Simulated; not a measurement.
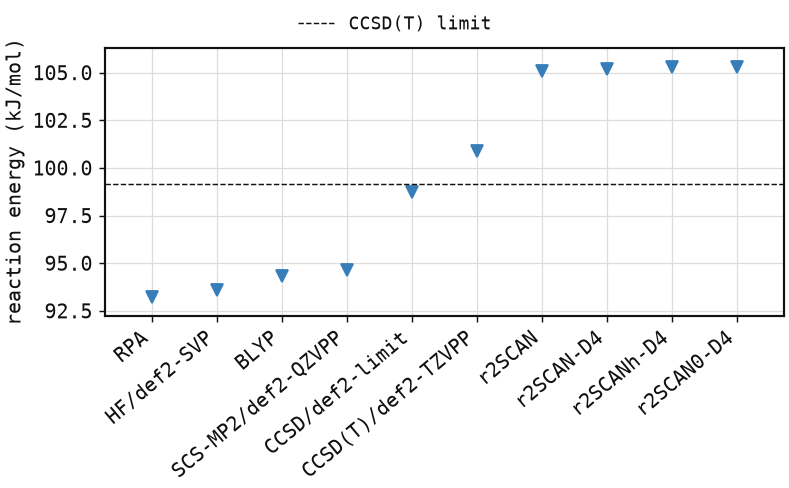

Electronic reaction energy of CH₆BClSi (BC[SiH2]Cl) + HCl (Cl) → CH₄Cl₂Si (ClC[SiH2]Cl) + BH₃ (B) (SMILES in brackets) at several levels (functionals in def2-TZVPP unless a basis is named), isolated molecules at PBE0-D4 triple-zeta geometries, minima by their frequencies, no zero-point or thermal terms. The line is frozen-core CCSD(T) at the basis limit (MP2 extrapolated from triple and quadruple zeta, plus CCSD(T) less MP2 in a smaller set). RPA holds a correlation term that converges slowly with the basis, so part of the distance to the limit is basis error. No dispersion term is added to BLYP and r2SCAN. The distance of HF/def2-SVP, SCS-MP2/def2-QZVPP and CCSD(T)/def2-TZVPP to the limit includes basis error.

What range do the values span, the line included?

Answer. From 93.2 kJ/mol (RPA) to 105.3 kJ/mol (r2SCAN0-D4).

Which level comes closest to the line (CCSD(T) limit), and which misses most?

Answer. Closest CCSD/def2-limit (98.7 kJ/mol), against 99.1 kJ/mol; farthest r2SCAN0-D4 (105.3 kJ/mol).

Note: one conformer of each flexible molecule.
